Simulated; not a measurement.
# Y on Zr(0001): change of the work function, part 2 of 6

Aim: the work function of Zr(0001) at several coverages of Y (hcp site), and the dipole that each adsorbate carries.

Plane-wave DFT, PBE, built-in PAW.

So far, work function, upper face (eV): step 2 (the clean slab) 4.17.

## Step 3: The covered slab, k-mesh 4×4×1, coverage 0.111 ML

System of this step: Y/Zr(0001). The cell holds 37 atoms: 36 Zr and 1 Y. Cell: a = 9.690 Å, b = 9.690 Å, c = 29.028 Å, α = 90.0°, β = 90.0°, γ = 60.0°. Vacuum lies along c.

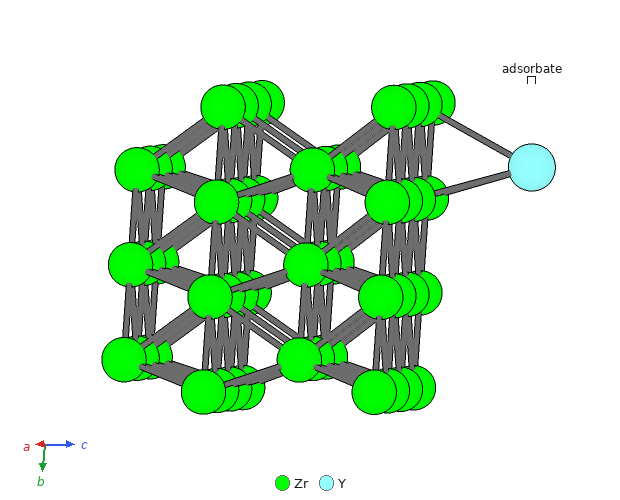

The cell of this step (zirconium green, yttrium light teal). Some periodic images of atoms are drawn too.

The clean slab as it ended is repeated in the plane and the adsorbate is set on one face; the cell's size fixes the coverage, and the k-mesh shrinks with it to keep the sampling density about even. Adsorbate and upper layers relax, since the dipole depends on the height.

Contents of input.yaml:

```yaml
crystal:
  lattice:
    - [9.69, 0.0, 0.0]
    - [4.845, 8.3917861626, 0.0]
    - [0.0, 0.0, 29.0284678542]
  atoms:
    - { symbol: Zr, position: [0.2222222222, 0.2222222222, 0.3100404763] }
    - { symbol: Zr, position: [0.0, 0.0, 0.3986670967] }
    - { symbol: Zr, position: [0.2222222222, 0.2222222222, 0.4906967864] }
    - { symbol: Zr, position: [0.0, 0.0, 0.5746176813] }
    - { symbol: Zr, position: [0.2222222222, 0.5555555556, 0.3100404763] }
    - { symbol: Zr, position: [0.0, 0.3333333333, 0.3986670967] }
    - { symbol: Zr, position: [0.2222222222, 0.5555555556, 0.4906967864] }
    - { symbol: Zr, position: [0.0, 0.3333333333, 0.5746176813] }
    - { symbol: Zr, position: [0.2222222222, 0.8888888889, 0.3100404763] }
    - { symbol: Zr, position: [0.0, 0.6666666667, 0.3986670967] }
    - { symbol: Zr, position: [0.2222222222, 0.8888888889, 0.4906967864] }
    - { symbol: Zr, position: [0.0, 0.6666666667, 0.5746176813] }
    - { symbol: Zr, position: [0.5555555556, 0.2222222222, 0.3100404763] }
    - { symbol: Zr, position: [0.3333333333, 0.0, 0.3986670967] }
    - { symbol: Zr, position: [0.5555555556, 0.2222222222, 0.4906967864] }
    - { symbol: Zr, position: [0.3333333333, 0.0, 0.5746176813] }
    - { symbol: Zr, position: [0.5555555556, 0.5555555556, 0.3100404763] }
    - { symbol: Zr, position: [0.3333333333, 0.3333333333, 0.3986670967] }
    - { symbol: Zr, position: [0.5555555556, 0.5555555556, 0.4906967864] }
    - { symbol: Zr, position: [0.3333333333, 0.3333333333, 0.5746176813] }
    - { symbol: Zr, position: [0.5555555556, 0.8888888889, 0.3100404763] }
    - { symbol: Zr, position: [0.3333333333, 0.6666666667, 0.3986670967] }
    - { symbol: Zr, position: [0.5555555556, 0.8888888889, 0.4906967864] }
    - { symbol: Zr, position: [0.3333333333, 0.6666666667, 0.5746176813] }
    - { symbol: Zr, position: [0.8888888889, 0.2222222222, 0.3100404763] }
    - { symbol: Zr, position: [0.6666666667, 0.0, 0.3986670967] }
    - { symbol: Zr, position: [0.8888888889, 0.2222222222, 0.4906967864] }
    - { symbol: Zr, position: [0.6666666667, 0.0, 0.5746176813] }
    - { symbol: Zr, position: [0.8888888889, 0.5555555556, 0.3100404763] }
    - { symbol: Zr, position: [0.6666666667, 0.3333333333, 0.3986670967] }
    - { symbol: Zr, position: [0.8888888889, 0.5555555556, 0.4906967864] }
    - { symbol: Zr, position: [0.6666666667, 0.3333333333, 0.5746176813] }
    - { symbol: Zr, position: [0.8888888889, 0.8888888889, 0.3100404763] }
    - { symbol: Zr, position: [0.6666666667, 0.6666666667, 0.3986670967] }
    - { symbol: Zr, position: [0.8888888889, 0.8888888889, 0.4906967864] }
    - { symbol: Zr, position: [0.6666666667, 0.6666666667, 0.5746176813] }
    - { symbol: "Y", position: [0.2222222222, 0.2222222222, 0.6899595237] }
kpoints:
  mp_grid: { grid: [4, 4, 1] }
hamiltonian:
  xc: pbe
scf:
  occupations: { method: fermi_dirac, width: 0.1 }
  convergence: { dr2_threshold: 1.0e-08 }
efield:
  axis: 3
  dipole_correction: true
  ramp_position: 0.97
  ramp_width: 0.06
relax:
  f_tol: 0.02
  max_steps: 60
  constraints:
    - { sites: [0, 1, 4, 5, 8, 9, 12, 13, 16, 17, 20, 21, 24, 25, 28, 29, 32, 33] }
output:
  bader: true
  write_potential: true
  write_density: true
  volumetric_format: npy
```

Launch:

```bash
dft run input.yaml --threads 4 --pin off --max-ram 12288MiB --backend cpu --events-out ev --progress --plain --runs-dir out
```

Numbers of over 12 decimals in the logs are rounded to 6 here.

Output:

```text
[...]
Crystal: 37 atoms, lattice volume = 2360.491 Å³
Basis set: ecut = 420 eV, 46141 PW (Γ), exchange–correlation on 144×144×400 points (8 copies of the dense FFT grid, shifted against one another)
Bands: 266, of which v1, the nominal top of the filled ones, is band 222 counted from 1 (221 counted from 0)
Symmetry: 6 space group operations
[...]
k-points: 4 of 16 (time reversal used)
[...]
SCF iter   1: F=—  HF=-154449.570418 eV  |F-HF|=—  |Δ(HF+E_count)|=         —  Δρ=4.23e-3  dr2=3.47e0  ethr=1.77e-3  p=0.504 e·Å  D=3.86e-2 V/Å  ΔV_dip=-1.12 eV  dr2_dipole=5.14e-1  V_vac-E_F(+/−)=3.00/4.13 eV  ⟨swp⟩=10.5  Hψ=5389  notcnv=0
[...]
SCF iter  10: F=-154449.484960 eV  HF=-154449.484960 eV  |F-HF|=5.41e-9  |Δ(HF+E_count)|=   4.75e-8  Δρ=2.75e-7  dr2=4.46e-9  ethr=2.26e-12  p=0.536 e·Å  D=4.11e-2 V/Å  ΔV_dip=-1.19 eV  dr2_dipole=2.64e-12  V_vac-E_F(+/−)=2.99/4.18 eV  ⟨swp⟩=14.0  Hψ=9831  notcnv=0
SCF 1 converged in 10 iterations: F = -154449.484960 eV  dr2 = 4.46e-9
[...]
relax step   1: F+E_penalty+E_count = -154449.48496044 eV  Δ(F+E_penalty+E_count) = +0.000e0 eV  max|allowed force component| = 2.109e0 eV/Å  Δτ_max = 0.0000 Å  (10 SCF iters, accepted)
[...]
SCF iter   1: F=—  HF=-154450.086525 eV  |F-HF|=—  |Δ(HF+E_count)|=         —  Δρ=2.34e-3  dr2=1.09e0  ethr=2.16e-4  p=0.536 e·Å  D=4.11e-2 V/Å  ΔV_dip=-1.19 eV  dr2_dipole=1.51e-1  V_vac-E_F(+/−)=2.99/4.18 eV  ⟨swp⟩=1.8  Hψ=4225  notcnv=0
[...]
eigensolver tolerance schedule calibrated: the retry pair's looser diagonalisation under-reported the residual by θ = 0.12 (0.11/decade); ethr = c·dr2/N_el runs at the constant in force after the calibration composes with the one it found (an armed cap, an earlier calibration), c = 9.0e-2
[...]
SCF iter   2: F=—  HF=-154450.014542 eV  |F-HF|=—  |Δ(HF+E_count)|=   7.20e-2  Δρ=1.14e-3  dr2=1.63e-1  ethr=2.16e-4  p=0.544 e·Å  D=4.17e-2 V/Å  ΔV_dip=-1.21 eV  dr2_dipole=8.31e-3  V_vac-E_F(+/−)=2.97/4.18 eV  ⟨swp⟩=2.8  Hψ=2254  notcnv=0
[...]
SCF iter   9: F=-154450.002592 eV  HF=-154450.002592 eV  |F-HF|=7.83e-9  |Δ(HF+E_count)|=   8.59e-8  Δρ=4.07e-7  dr2=9.51e-9  ethr=2.02e-12  p=0.548 e·Å  D=4.20e-2 V/Å  ΔV_dip=-1.22 eV  dr2_dipole=3.74e-10  V_vac-E_F(+/−)=2.96/4.18 eV  ⟨swp⟩=16.0  Hψ=10951  notcnv=0
SCF 2 converged in 9 iterations: F = -154450.002592 eV  dr2 = 9.51e-9
[...]
relax step   2: F+E_penalty+E_count = -154450.00259154 eV  Δ(F+E_penalty+E_count) = -5.176e-1 eV  max|allowed force component| = 2.052e0 eV/Å  Δτ_max = 0.1948 Å  (9 SCF iters, accepted)
SCF iter   1: F=—  HF=-154450.482843 eV  |F-HF|=—  |Δ(HF+E_count)|=         —  Δρ=2.33e-3  dr2=1.51e0  ethr=1.97e-3  p=0.548 e·Å  D=4.20e-2 V/Å  ΔV_dip=-1.22 eV  dr2_dipole=4.18e-1  V_vac-E_F(+/−)=2.97/4.19 eV  ⟨swp⟩=8.8  Hψ=2891  notcnv=0
[...]
SCF iter  10: F=-154450.410789 eV  HF=-154450.410789 eV  |F-HF|=9.90e-10  |Δ(HF+E_count)|=   7.22e-9  Δρ=9.36e-8  dr2=3.65e-10  ethr=2.26e-12  p=0.530 e·Å  D=4.07e-2 V/Å  ΔV_dip=-1.18 eV  dr2_dipole=2.05e-11  V_vac-E_F(+/−)=3.00/4.18 eV  ⟨swp⟩=8.8  Hψ=6476  notcnv=0
SCF 3 converged in 10 iterations: F = -154450.410789 eV  dr2 = 3.65e-10
relax step   3: F+E_penalty+E_count = -154450.41078896 eV  Δ(F+E_penalty+E_count) = -4.082e-1 eV  max|allowed force component| = 1.631e0 eV/Å  Δτ_max = 0.1917 Å  (10 SCF iters, accepted)
[...]
relax step   4: F+E_penalty+E_count = -154450.68839809 eV  Δ(F+E_penalty+E_count) = -2.776e-1 eV  max|allowed force component| = 8.552e-1 eV/Å  Δτ_max = 0.1971 Å  (9 SCF iters, accepted)
[...]
relax step   5: F+E_penalty+E_count = -154450.84961321 eV  Δ(F+E_penalty+E_count) = -1.612e-1 eV  max|allowed force component| = 4.643e-1 eV/Å  Δτ_max = 0.2000 Å  (10 SCF iters, accepted)
[...]
relax step   6: F+E_penalty+E_count = -154450.87840437 eV  Δ(F+E_penalty+E_count) = -2.879e-2 eV  max|allowed force component| = 2.392e-1 eV/Å  Δτ_max = 0.1390 Å  (9 SCF iters, accepted)
[...]
relax step   7: F+E_penalty+E_count = -154450.87846322 eV  Δ(F+E_penalty+E_count) = -5.885e-5 eV  max|allowed force component| = 1.137e-1 eV/Å  Δτ_max = 0.0536 Å  (9 SCF iters, accepted)
[...]
relax step   8: F+E_penalty+E_count = -154450.88445462 eV  Δ(F+E_penalty+E_count) = -5.991e-3 eV  max|allowed force component| = 5.002e-2 eV/Å  Δτ_max = 0.0396 Å  (9 SCF iters, accepted)
SCF iter   1: F=—  HF=-154450.887904 eV  |F-HF|=—  |Δ(HF+E_count)|=         —  Δρ=2.15e-4  dr2=9.02e-3  ethr=2.07e-5  p=0.453 e·Å  D=3.48e-2 V/Å  ΔV_dip=-1.01 eV  dr2_dipole=2.97e-4  V_vac-E_F(+/−)=3.18/4.19 eV  ⟨swp⟩=9.0  Hψ=2540  notcnv=0
[...]
SCF iter   7: F=-154450.885213 eV  HF=-154450.885213 eV  |F-HF|=4.63e-9  |Δ(HF+E_count)|=   3.95e-8  Δρ=2.60e-7  dr2=4.49e-9  ethr=2.26e-12  p=0.452 e·Å  D=3.47e-2 V/Å  ΔV_dip=-1.01 eV  dr2_dipole=1.45e-10  V_vac-E_F(+/−)=3.18/4.19 eV  ⟨swp⟩=11.0  Hψ=7665  notcnv=0
SCF 9 converged in 7 iterations: F = -154450.885213 eV  dr2 = 4.49e-9
relax step   9: F+E_penalty+E_count = -154450.88521328 eV  Δ(F+E_penalty+E_count) = -7.587e-4 eV  max|allowed force component| = 2.993e-3 eV/Å  Δτ_max = 0.0053 Å  (7 SCF iters, accepted)
NSCF: frozen V_eff on 4 k-points
the search or the solves at the SCF's close seem to have found levels that the self-consistency loop had missed (the run counts 2). By its estimate they hold 1.95e-6 electrons. The energies and the density leave them out; if the run goes on with those levels, later outputs use occupations computed again with them
SCF converged after 7 iterations
Free energy (F): -154450.885213 eV
[...]
Internal energy: -154448.964481 eV  (E = F + TS)
E sigma→0 (E₀):  -154449.924847 eV
Entropy (-TS):   -1.920732 eV (-51.912 meV/atom)
Fermi energy:    2.872853 eV
Dipole field:    D = 0.034661 V/Å  (p = 0.452156 e·Å, saw-weighted, corrected)
Work function:   Φ+ = 3.1803 eV   Φ− = 4.1865 eV
[...]
--- Forces (eV/Å), atoms counted from 1 ---
  atom   1  Zr     0.00000000     0.00000000     0.37619867
  atom   2  Zr     0.00523038     0.00301976    -0.33507998
  atom   3  Zr    -0.00000000    -0.00000000     0.00260103
  atom   4  Zr    -0.00111299    -0.00064259     0.00042194
  atom   5  Zr    -0.01270821    -0.01267592     0.43707716
  atom   6  Zr    -0.10457465     0.06037620    -0.54801092
  atom   7  Zr    -0.00028047     0.00042354    -0.00112923
  atom   8  Zr     0.00109672    -0.00063319     0.00299347
  atom   9  Zr     0.00462357     0.01734359     0.43707716
  atom  10  Zr    -0.00000000    -0.00603952    -0.33507998
  atom  11  Zr    -0.00050703     0.00003113    -0.00112923
  atom  12  Zr     0.00000000     0.00128517     0.00042194
  atom  13  Zr    -0.01733178    -0.00466767     0.43707716
  atom  14  Zr     0.00000000    -0.12075240    -0.54801092
  atom  15  Zr     0.00022656    -0.00045467    -0.00112923
  atom  16  Zr     0.00000000     0.00126638     0.00299347
  atom  17  Zr     0.00000000    -0.00000000     0.48703835
  atom  18  Zr     0.10457465     0.06037620    -0.54801092
  atom  19  Zr     0.00000000    -0.00000000    -0.00278181
  atom  20  Zr    -0.00109672    -0.00063319     0.00299347
  atom  21  Zr    -0.00462357     0.01734359     0.43707716
  atom  22  Zr     0.04687179    -0.02706144    -0.43606256
  atom  23  Zr     0.00050703     0.00003113    -0.00112923
  atom  24  Zr     0.00195217    -0.00112709     0.00050243
  atom  25  Zr     0.01733178    -0.00466767     0.43707716
  atom  26  Zr    -0.00523038     0.00301976    -0.33507998
  atom  27  Zr    -0.00022656    -0.00045467    -0.00112923
  atom  28  Zr     0.00111299    -0.00064259     0.00042194
  atom  29  Zr     0.01270821    -0.01267592     0.43707716
  atom  30  Zr    -0.00000000     0.05412289    -0.43606256
  atom  31  Zr     0.00028047     0.00042354    -0.00112923
  atom  32  Zr     0.00000000     0.00225417     0.00050243
  atom  33  Zr    -0.00000000    -0.00000000     0.46551211
  atom  34  Zr    -0.04687179    -0.02706144    -0.43606256
  atom  35  Zr    -0.00000000    -0.00000000     0.00234879
  atom  36  Zr    -0.00195217    -0.00112709     0.00050243
  atom  37  Y      0.00000000    -0.00000000    -0.00089926
  max |Σ_I F_I| component: 1.37e-6 eV/Å
--- Band table (eV) ---
  k-point 0: bands = [... 218 lower, 2.9632, 2.9700, 2.9743, 2.9743, 2.9920, 3.0054, 3.0125, 3.0125, ... 40 higher]
  k-point 1: bands = [... 218 lower, 2.7562, 2.7953, 2.8435, 2.8510, 2.8849, 2.9714, 3.0066, 3.0723, ... 40 higher]
  k-point 2: bands = [... 218 lower, 2.7666, 2.8014, 2.8570, 2.8628, 2.8998, 2.9236, 2.9367, 2.9959, ... 40 higher]
  k-point 3: bands = [... 218 lower, 2.7550, 2.7987, 2.8197, 2.8337, 2.8566, 2.8712, 2.9145, 3.0227, ... 40 higher]
--- Relaxed structure (9 steps of the walk, 9 accepted, 0 SCFs on fresh bases) ---
  F+E_penalty+E_count = -154450.88521328 eV   max|allowed force component| = 2.993e-3 eV/Å
  atoms:
    - { symbol: Zr, position: [0.222222, 0.222222, 0.3100404763] }
    - { symbol: Zr, position: [-1.111112578321126e-11, -1.1111125783211261e-11, 0.3986670967] }
    - { symbol: Zr, position: [0.222222, 0.222222, 0.484855] }
    - { symbol: Zr, position: [0.0018875, 0.0018875, 0.579396] }
    - { symbol: Zr, position: [0.222222, 0.555556, 0.3100404763] }
    - { symbol: Zr, position: [2.2222224060897133e-11, 0.333333, 0.3986670967] }
    - { symbol: Zr, position: [0.216977, 0.559996, 0.490200] }
    - { symbol: Zr, position: [0.00703111, 0.329818, 0.570977] }
    - { symbol: Zr, position: [0.222222, 0.888889, 0.3100404763] }
    - { symbol: Zr, position: [-1.1111112030448567e-11, 0.666667, 0.3986670967] }
    - { symbol: Zr, position: [0.216977, 0.889694, 0.490200] }
    - { symbol: Zr, position: [0.0018875, 0.662892, 0.579396] }
    - { symbol: Zr, position: [0.555556, 0.222222, 0.3100404763] }
    - { symbol: Zr, position: [0.333333, 2.2222210308134437e-11, 0.3986670967] }
    - { symbol: Zr, position: [0.559996, 0.216977, 0.490200] }
    - { symbol: Zr, position: [0.329818, 0.00703111, 0.570977] }
    - { symbol: Zr, position: [0.555556, 0.555556, 0.3100404763] }
    - { symbol: Zr, position: [0.333333, 0.333333, 0.3986670967] }
    - { symbol: Zr, position: [0.555556, 0.555556, 0.493836] }
    - { symbol: Zr, position: [0.329818, 0.329818, 0.570977] }
    - { symbol: Zr, position: [0.555556, 0.888889, 0.3100404763] }
    - { symbol: Zr, position: [0.333333, 0.666667, 0.3986670967] }
    - { symbol: Zr, position: [0.559996, 0.889694, 0.490200] }
    - { symbol: Zr, position: [0.327564, 0.669552, 0.576473] }
    - { symbol: Zr, position: [0.888889, 0.222222, 0.3100404763] }
    - { symbol: Zr, position: [0.666667, -1.1111125783211261e-11, 0.3986670967] }
    - { symbol: Zr, position: [0.889694, 0.216977, 0.490200] }
    - { symbol: Zr, position: [0.662892, 0.0018875, 0.579396] }
    - { symbol: Zr, position: [0.888889, 0.555556, 0.3100404763] }
    - { symbol: Zr, position: [0.666667, 0.333333, 0.3986670967] }
    - { symbol: Zr, position: [0.889694, 0.559996, 0.490200] }
    - { symbol: Zr, position: [0.669552, 0.327564, 0.576473] }
    - { symbol: Zr, position: [0.888889, 0.888889, 0.3100404763] }
    - { symbol: Zr, position: [0.666667, 0.666667, 0.3986670967] }
    - { symbol: Zr, position: [0.888889, 0.888889, 0.493441] }
    - { symbol: Zr, position: [0.669552, 0.669552, 0.576473] }
    - { symbol: Y, position: [0.222222, 0.222222, 0.658861] }
--- Bader charges: 37 sites ---
  site symbol  charge [e]  shift [e] shared [e]
     0     Zr     -0.0653     0.0000    -0.0653
     1     Zr      0.0613     0.0000     0.0584
     2     Zr     -0.0150     0.0000    -0.0150
     3     Zr     -0.0111     0.0000    -0.0111
     4     Zr     -0.0634     0.0000    -0.0634
     5     Zr      0.0938     0.0000     0.0938
     6     Zr      0.1054     0.0000     0.1054
     7     Zr     -0.2460     0.0000    -0.2460
     8     Zr     -0.0634     0.0000    -0.0634
     9     Zr      0.0613     0.0000     0.0584
    10     Zr      0.1054     0.0000     0.1054
    11     Zr     -0.0111     0.0000    -0.0111
    12     Zr     -0.0634     0.0000    -0.0634
    13     Zr      0.0939     0.0000     0.0939
    14     Zr      0.1054     0.0000     0.1054
    15     Zr     -0.2460     0.0000    -0.2460
    16     Zr     -0.0596     0.0000    -0.0715
    17     Zr      0.0939     0.0000     0.0939
    18     Zr      0.1622     0.0000     0.1616
    19     Zr     -0.2460     0.0000    -0.2460
    20     Zr     -0.0634     0.0000    -0.0634
    21     Zr      0.0527     0.0000     0.0495
    22     Zr      0.1054     0.0000     0.1054
    23     Zr     -0.1674     0.0000    -0.1674
    24     Zr     -0.0634     0.0000    -0.0634
    25     Zr      0.0613     0.0000     0.0584
    26     Zr      0.1054     0.0000     0.1054
    27     Zr     -0.0111     0.0000    -0.0111
    28     Zr     -0.0634     0.0000    -0.0634
    29     Zr      0.0527     0.0000     0.0495
    30     Zr      0.1054     0.0000     0.1054
    31     Zr     -0.1674     0.0000    -0.1674
    32     Zr     -0.0594     0.0000    -0.0717
    33     Zr      0.0527     0.0000     0.0495
    34     Zr     -0.0094     0.0000    -0.0100
    35     Zr     -0.1674     0.0000    -0.1674
    36      Y      0.4880     0.0000     0.4880
  maxima off the nuclei: 2, with 0.0439 electrons
  on the straight line to a nucleus their density falls by 6.4e-5 to 7.1e-5 of itself; PAW files or a low cutoff
  can make one that falls by little (a run on other files and one at a higher cutoff tell): if they did, read the shared
  charge, to which what the maxima have on the atom's side is counted
  estimated error of the sums over rays = 6.3e-4 e
```

It took 25 min on 4 threads of Arm Neoverse V1, shared host; peak memory 10 GiB.

The steps of the relaxation:

```
step  energy less that of the first step (eV)  largest force component (eV/Å)
   1                                   0.0000                          2.1090
   2                                  -0.5176                          2.0522
   3                                  -0.9258                          1.6307
   4                                  -1.2034                          0.8552
   5                                  -1.3647                          0.4643
   6                                  -1.3934                          0.2392
   7                                  -1.3935                          0.1137
   8                                  -1.3995                          0.0500
   9                                  -1.4003                          0.0030
```

Forces are held to the 6 operations that the run works with; a distortion that breaks them can't arise in this run.

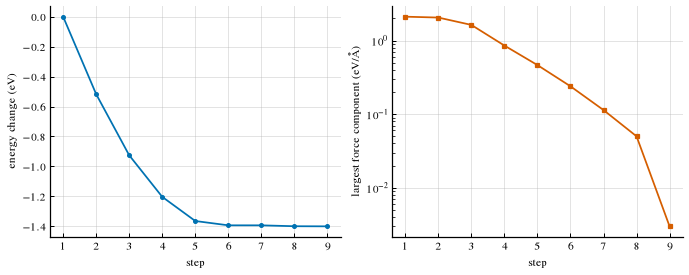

Energy and largest force along the relaxation.

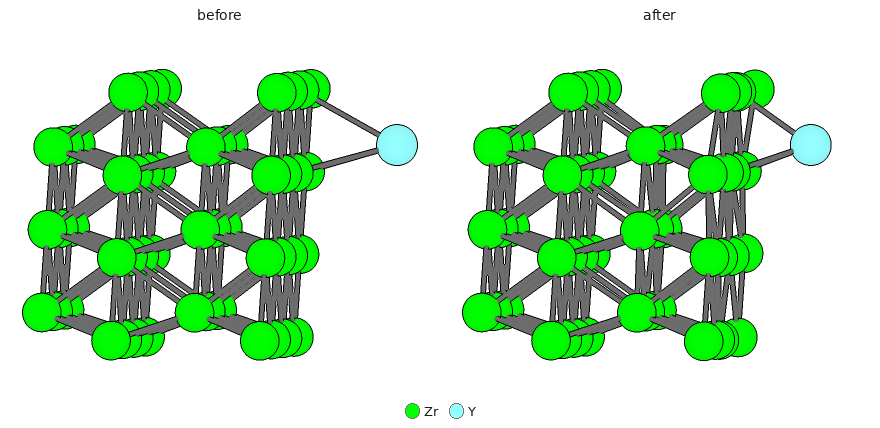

The structure before and after the relaxation, drawn at the same scale.

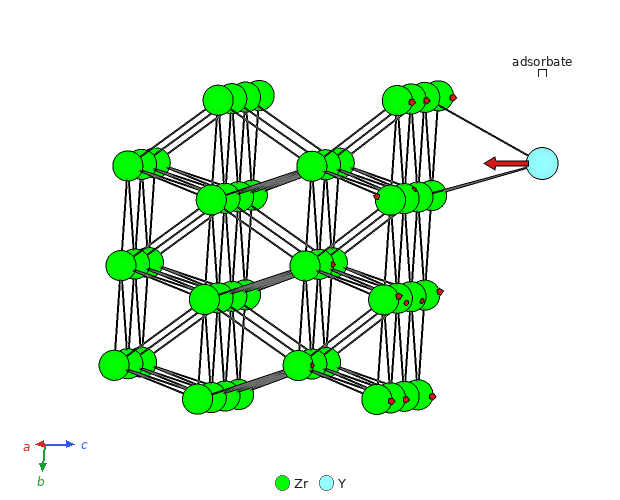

Displacements in the relaxation, exaggerated; the longest in the cell stands for 0.90 Å. Some periodic images of atoms are drawn too.

The atoms that moved most (Å):

```
atom      dx      dy      dz  length
 Y37   0.000   0.000  -0.903   0.903
 Zr3   0.000   0.000  -0.170   0.170
Zr28  -0.027   0.016   0.139   0.142
Zr12   0.000  -0.032   0.139   0.142
 Zr4   0.027   0.016   0.139   0.142
Zr20  -0.051  -0.030  -0.106   0.121
Zr16   0.000   0.059  -0.106   0.121
 Zr8   0.051  -0.030  -0.106   0.121
```

The relaxed structure:

```xyz
37
Lattice="9.6900 0.0000 0.0000 4.8450 8.3918 0.0000 0.0000 0.0000 29.0285" Properties=species:S:1:pos:R:3
Zr    3.2300    1.8648    9.0000
Zr    0.0000    0.0000   11.5727
Zr    3.2300    1.8648   14.0746
Zr    0.0274    0.0158   16.8190
Zr    4.8450    4.6621    9.0000
Zr    1.6150    2.7973   11.5727
Zr    4.8157    4.6994   14.2298
Zr    1.6661    2.7678   16.5746
Zr    6.4600    7.4594    9.0000
Zr    3.2300    5.5945   11.5727
Zr    6.4131    7.4661   14.2298
Zr    3.2300    5.5628   16.8190
Zr    6.4600    1.8648    9.0000
Zr    3.2300    0.0000   11.5727
Zr    6.4776    1.8208   14.2298
Zr    3.2300    0.0590   16.5746
Zr    8.0750    4.6621    9.0000
Zr    4.8450    2.7973   11.5727
Zr    8.0750    4.6621   14.3353
Zr    4.7939    2.7678   16.5746
Zr    9.6900    7.4594    9.0000
Zr    6.4600    5.5945   11.5727
Zr    9.7369    7.4661   14.2298
Zr    6.4181    5.6187   16.7341
Zr    9.6900    1.8648    9.0000
Zr    6.4600    0.0000   11.5727
Zr    9.6724    1.8208   14.2298
Zr    6.4326    0.0158   16.8190
Zr   11.3050    4.6621    9.0000
Zr    8.0750    2.7973   11.5727
Zr   11.3343    4.6994   14.2298
Zr    8.0750    2.7488   16.7341
Zr   12.9200    7.4594    9.0000
Zr    9.6900    5.5945   11.5727
Zr   12.9200    7.4594   14.3238
Zr    9.7319    5.6187   16.7341
Y     3.2300    1.8648   19.1257
```

This step gave:

- energy at zero smearing: -154449.9248 eV
- work function, upper face: 3.180 eV
- work function, lower face: 4.187 eV
- dipole along the normal: 0.4522 e·Å
- step between the vacuum levels: -1.006 eV

(Part 2 of 6 ends here.)

[Logs are printed without paths, hosts, clocks, repeated set-up lines and the standing remarks that a program may print on its own settings, such as how far it seeks lower states.]

[Hosts, paths, dates, database ids (printed as entryN), source tags and the programs' standing remarks are cut or masked in the printed files.]

[Maps of the electrostatic potential energy from the program leave out the sawtooth potential of an applied field or a dipole correction, so their vacuum need not be flat; planar profiles and work functions include it.]
